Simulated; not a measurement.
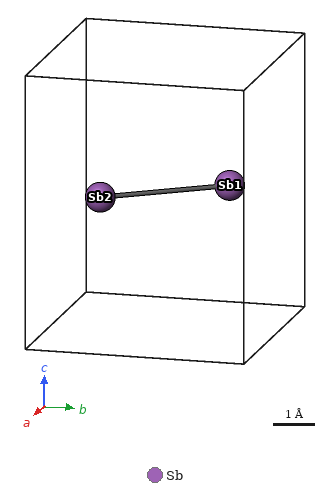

Fig. 1: The structure (ball-and-stick view of the cell of the calculation, with the vacuum cut short, seen slightly off an axis; atoms are numbered from 1 in the order of the input). An atom can appear more than once, as a periodic image. Near neighbours in the periodic cell (some may lie outside the picture): Sb has 2 Sb at 3.41 Å.

## Run report: Sb, single-point calculation

System: Sb (slab, 2 atoms in the cell).
Method: DFT, PBE, all-electron LAPW.

The run did not end well. Figures and captions count atoms from 1; the log counts them from 0 in places.

**Log**
```
Warning: crystal.periodic: the lattice vector that does not repeat stood 0.000° off the slab's normal, 16.000 Å along it as the deck builds it. The run solves the slab on a vector along the normal, 23.800 Å long, with every atom where it was (on the deck's vector they left 16.00 Å outside them, and the widest stretch free of ions among them is 0.00 Å). A fractional position that the run reports is one of the run's cell, which starts as this one, and not of the deck's: it goes into a deck with that cell's vectors. The slab on that cell runs as it stands in a deck that lists each atom with its symbol and moment, types crystal.periodic and leaves out crystal.checkpoint, crystal.saddle_side, crystal.structure_sha256, crystal.space_group, crystal.setting, crystal.reduce_to_primitive, crystal.supercell, crystal.defects and each atom's wyckoff. Where those keys changed the vectors of the plane, lay the indices of each lattice_plane and lattice_line anew on these rows. Along the normal they count this vector already. An outside_sphere can name other atoms there (type this run's as sites). In the order of the run's atom list the slab is: crystal.lattice: [[5.8275452183, 0.0, 0.0], [0.0, 5.5976199899, 0.0], [0.0, 0.0, 23.8]]; position: [0.333333333, 0.7500000000000001, 0.33613445378151263]; position: [0.666666667, 0.25, 0.33613445378151263];
crystal.periodic: the lattice vector that does not repeat stood 0.000° off the slab's normal, 16.000 Å along it as the deck builds it. The run solves the slab on a vector along the normal, 23.800 Å long, with every atom where it was (on the deck's vector they left 16.00 Å outside them, and the widest stretch free of ions among them is 0.00 Å). A fractional position that the run reports is one of the run's cell, which starts as this one, and not of the deck's: it goes into a deck with that cell's vectors. The slab on that cell runs as it stands in a deck that lists each atom with its symbol and moment, types crystal.periodic and leaves out crystal.checkpoint, crystal.saddle_side, crystal.structure_sha256, crystal.space_group, crystal.setting, crystal.reduce_to_primitive, crystal.supercell, crystal.defects and each atom's wyckoff. Where those keys changed the vectors of the plane, lay the indices of each lattice_plane and lattice_line anew on these rows. Along the normal they count this vector already. An outside_sphere can name other atoms there (type this run's as sites). In the order of the run's atom list the slab is: crystal.lattice: [[5.8275452183, 0.0, 0.0], [0.0, 5.5976199899, 0.0], [0.0, 0.0, 23.8]]; position: [0.333333333, 0.7500000000000001, 0.33613445378151263]; position: [0.666666667, 0.25, 0.33613445378151263];
LAPW: plane waves up to 6.257 Å⁻¹, error target 1.0e-3 eV per atom; small_component_spin mean_spin; Sb in spheres of 1.703 Å, 23 of its electrons in bands, Dirac shells [] (how accurate: hamiltonian.pseudopotentials.lapw.basis_error, Limitations)
Engine: dft, x86_64-unknown-linux-gnu
Pseudopotentials: kind: all_electron
Pseudopotential: Sb, LAPW, valence charge 23, lapw/all_electron/scalar/gaussian/Sb, Koelling and Harmon's equation, gaussian nucleus
Functional definition: PBE
  parameter kappa = 0.804
  parameter beta = 0.06672455060314922
  exchange = pbe_x(kappa = kappa, mu = beta*pi^2/3)
  correlation = pbe_c(beta = beta)
Crystal: 2 atoms, lattice volume = 776.365 Å³
Basis set: ecut = 149.13798312527172 eV, 3203 PW (Γ), exchange–correlation at level 2
Bands: 31, of which v1, the nominal top of the filled ones, is band 23 counted from 1 (22 counted from 0)
Symmetry: 4 space group operations
Space group: Pmm2 (ITA 25), of the structure as read, at distance tolerance 9.2e-5 Å
Magnetic group: BNS 25.57 (UNI 155), of the structure as read, at distance tolerance 9.2e-5 Å
k-points: 20 of 56 (time reversal used)
Non-local potential: Sb, projectors of the file, none
Initial density: superposition of atomic densities (neutral atoms: chi_scale 0, normalization atom)
Starting moments: Σ|m| = 4.5 μB on 2 of 2 sites
Initial wavefunctions: plane waves of lowest kinetic energy (no species holds an atomic orbital)
Functional: x = pbe(κ = 0.804, μ = 0.2195149727645171), c = pbe(β = 0.06672455060314922)
spin=Collinear: DOS-adaptive Kerker preconditioning applied to the charge; magnetization (m = ρ↑ − ρ↓) channel mixes plain (no charge-response kernel on spin).
iter 1 solved again at ethr=2.60e-4 eV; its pass at ethr=1.00e-1 eV (dr2=1.20e-1 eV) is discarded
SCF iter   1: F=—  HF=-352732.213716 eV  |F-HF|=—  |Δ(HF+E_count)|=         —  Δρ=8.53e-3 (↑8.23e-3 ↓8.53e-3)  dr2=1.20e-1  dr2_m=4.88e-1  M=-1.143 μB ∫|m|=1.644 μB  β_m=0.30  ethr=2.60e-4  ⟨swp⟩=5.8  Hψ=8272  notcnv=0
SCF iter   2: F=—  HF=-352732.631075 eV  |F-HF|=—  |Δ(HF+E_count)|=   4.17e-1  Δρ=6.59e-3 (↑6.59e-3 ↓6.37e-3)  dr2=5.53e-2  dr2_m=2.92e-1  M=-0.762 μB ∫|m|=1.729 μB  β_m=0.30  ethr=2.60e-4  ⟨swp⟩=2.9  Hψ=3878  notcnv=0  defer=1
SCF iter   3: F=—  HF=-352732.905424 eV  |F-HF|=—  |Δ(HF+E_count)|=   2.74e-1  Δρ=5.21e-3 (↑5.21e-3 ↓5.09e-3)  dr2=3.43e-2  dr2_m=1.85e-1  M=-0.392 μB ∫|m|=1.894 μB  β_m=0.30  ethr=1.20e-4  ⟨swp⟩=2.8  Hψ=3750  notcnv=0  defer=2
SCF iter   4: F=—  HF=-352733.098791 eV  |F-HF|=—  |Δ(HF+E_count)|=   1.93e-1  Δρ=4.11e-3 (↑4.11e-3 ↓4.04e-3)  dr2=8.85e-3  dr2_m=1.17e-1  M=-0.130 μB ∫|m|=2.084 μB  β_m=0.30  ethr=7.45e-5  ⟨swp⟩=3.1  Hψ=3996  notcnv=0  defer=1
SCF iter   5: F=—  HF=-352733.230063 eV  |F-HF|=—  |Δ(HF+E_count)|=   1.31e-1  Δρ=3.12e-3 (↑3.12e-3 ↓3.04e-3)  dr2=2.96e-3  dr2_m=6.74e-2  M=-0.022 μB ∫|m|=2.192 μB  β_m=0.30  ethr=1.92e-5  ⟨swp⟩=2.9  Hψ=3673  notcnv=0
SCF iter   6: F=—  HF=-352733.311383 eV  |F-HF|=—  |Δ(HF+E_count)|=   8.13e-2  Δρ=2.24e-3 (↑2.24e-3 ↓2.21e-3)  dr2=5.03e-4  dr2_m=3.53e-2  M=-0.005 μB ∫|m|=2.238 μB  β_m=0.30  ethr=6.43e-6  ⟨swp⟩=3.0  Hψ=3726  notcnv=0
SCF iter   7: F=—  HF=-352733.356578 eV  |F-HF|=—  |Δ(HF+E_count)|=         —  Δρ=1.60e-3 (↑1.60e-3 ↓1.59e-3)  dr2=1.16e-3  dr2_m=1.81e-2  M=-0.002 μB ∫|m|=2.273 μB  β_m=0.30  ethr=1.09e-6  ⟨swp⟩=3.2  Hψ=3886  notcnv=0
the basis was enlarged: its passes take 589.6 KiB over the memory plan, 2 of 2 planned eigensolver slots
SCF iter   8: F=—  HF=-352733.380776 eV  |F-HF|=—  |Δ(HF+E_count)|=   2.42e-2  Δρ=1.15e-3 (↑1.15e-3 ↓1.15e-3)  dr2=1.18e-4  dr2_m=9.38e-3  M=-0.001 μB ∫|m|=2.300 μB  β_m=0.30  ethr=1.09e-6  ⟨swp⟩=3.5  Hψ=4035  notcnv=0
Mixer restart at iter 8: flushing history
spin-set hold released at iteration 8 (site moments contracting): the magnetisation degrees of freedom join the quasi-Newton model from the next iteration; the mixer history was flushed
SCF iter   9: F=—  HF=-352733.394036 eV  |F-HF|=—  |Δ(HF+E_count)|=   1.33e-2  Δρ=8.35e-4 (↑8.35e-4 ↓8.31e-4)  dr2=4.10e-5  dr2_m=4.93e-3  M=-0.000 μB ∫|m|=2.325 μB  β_m=0.65  ethr=2.57e-7  ⟨swp⟩=3.4  Hψ=3822  notcnv=0
SCF iter  10: F=—  HF=-352733.411723 eV  |F-HF|=—  |Δ(HF+E_count)|=   1.77e-2  Δρ=2.37e-4 (↑8.69e-5 ↓2.37e-4)  dr2=2.09e-3  dr2_m=1.32e-4  M=-0.000 μB ∫|m|=2.407 μB  β_m=0.74  ethr=8.91e-8  ⟨swp⟩=4.2  Hψ=4466  notcnv=0
SCF iter  11: F=—  HF=-352733.412825 eV  |F-HF|=—  |Δ(HF+E_count)|=   1.10e-3  Δρ=2.73e-4 (↑2.73e-4 ↓1.23e-4)  dr2=5.38e-3  dr2_m=7.07e-5  M=-0.000 μB ∫|m|=2.421 μB  β_m=0.60  ethr=8.91e-8  ⟨swp⟩=4.0  Hψ=3878  notcnv=0
iter 12 solved again at ethr=4.72e-9 eV; its pass at ethr=8.91e-8 eV (dr2=2.17e-6 eV) is discarded
SCF iter  12: F=—  HF=-352733.412211 eV  |F-HF|=—  |Δ(HF+E_count)|=   6.13e-4  Δρ=4.26e-5 (↑3.72e-5 ↓4.26e-5)  dr2=2.17e-6  dr2_m=1.12e-5  M=0.000 μB ∫|m|=2.447 μB  β_m=0.80  ethr=4.72e-9  ⟨swp⟩=2.0  Hψ=6234  notcnv=0
SCF iter  13: F=—  HF=-352733.412279 eV  |F-HF|=—  |Δ(HF+E_count)|=   6.78e-5  Δρ=1.73e-5 (↑1.73e-5 ↓1.57e-5)  dr2=8.53e-7  dr2_m=1.87e-6  M=0.000 μB ∫|m|=2.464 μB  β_m=0.90  ethr=4.72e-9  ⟨swp⟩=4.0  Hψ=3794  notcnv=0
SCF iter  14: F=—  HF=-352733.412300 eV  |F-HF|=—  |Δ(HF+E_count)|=   2.14e-5  Δρ=8.64e-6 (↑8.22e-6 ↓8.64e-6)  dr2=5.22e-6  dr2_m=1.58e-7  M=-0.000 μB ∫|m|=2.469 μB  β_m=0.73  ethr=1.85e-9  ⟨swp⟩=4.0  Hψ=3802  notcnv=0
SCF iter  15: F=—  HF=-352733.412298 eV  |F-HF|=—  |Δ(HF+E_count)|=   2.03e-6  Δρ=2.71e-6 (↑2.57e-6 ↓2.71e-6)  dr2=9.82e-8  dr2_m=4.32e-8  M=-0.000 μB ∫|m|=2.471 μB  β_m=0.79  ethr=1.85e-9  ⟨swp⟩=3.0  Hψ=3684  notcnv=0
SCF iter  16: F=—  HF=-352733.412298 eV  |F-HF|=—  |Δ(HF+E_count)|=   5.07e-7  Δρ=5.73e-7 (↑5.29e-7 ↓5.73e-7)  dr2=8.59e-9  dr2_m=1.66e-9  M=-0.000 μB ∫|m|=2.472 μB  β_m=0.76  ethr=2.13e-10  ⟨swp⟩=3.0  Hψ=3686  notcnv=0
```

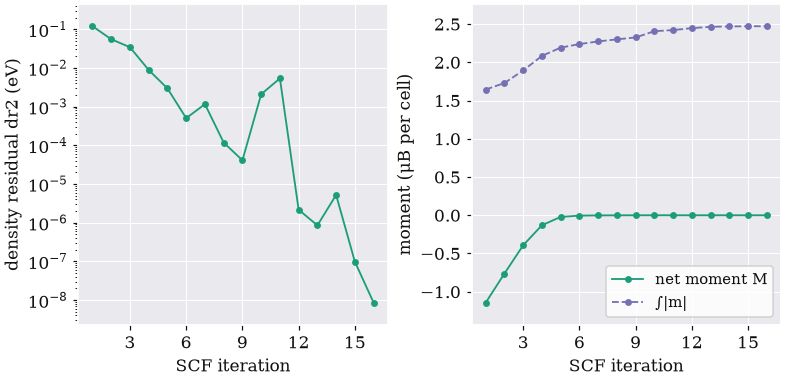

Fig. 2: Convergence of the self-consistent field: density residual dr2 and magnetic moment against the SCF iteration. The run ended after 16 iterations. The net moment goes from −1.1 to 0.0 μB per cell.

The run was set up as follows.

**Input file**
```yaml
crystal:
  lattice:
    - [5.8275452183, 0.0, 0.0]
    - [0.0, 5.5976199899, 0.0]
    - [0.0, 0.0, 16.0]
  atoms:
    - { symbol: Sb, position: [0.333333333, 0.75, 0.5], spin: -4.0 }
    - { symbol: Sb, position: [0.666666667, 0.25, 0.5], spin: -0.5 }
  periodic: [true, true, false]
kpoints:
  mp_grid: { grid: [7, 8, 1] }
scf:
  occupations: { method: fermi_dirac, width: 0.05 }
  mixing: { preconditioner: kerker_dos }
hamiltonian:
  xc: pbe
  pseudopotentials: { kind: all_electron, lapw: { basis_error: 0.001 } }
output:
  forces: true
  stress: true
  eigenvalues: true
magnetization:
  spin_polarized: true
```

Command:
```bash
dft run input.yaml --threads 1 --pin off --max-ram 3584MiB --backend cpu --events-out ev --progress --plain --runs-dir out
```

**Outcome**

| quantity | value |
| --- | --- |
| outcome | stopped at the time limit |
| hardware | 1 thread of Intel Xeon (Sapphire Rapids), 64 GiB of memory available, shared host |
| wall time | 2.2 min |
| peak memory | 1 GiB |

**What went wrong**

Settings chosen away from the usual ones: magnetization = {"spin_polarized": true}, scf.mixing.preconditioner = "kerker_dos", scf.occupations.method = "fermi_dirac", scf.occupations.width = 0.05. The run was cut off by its time limit, so the output is incomplete.
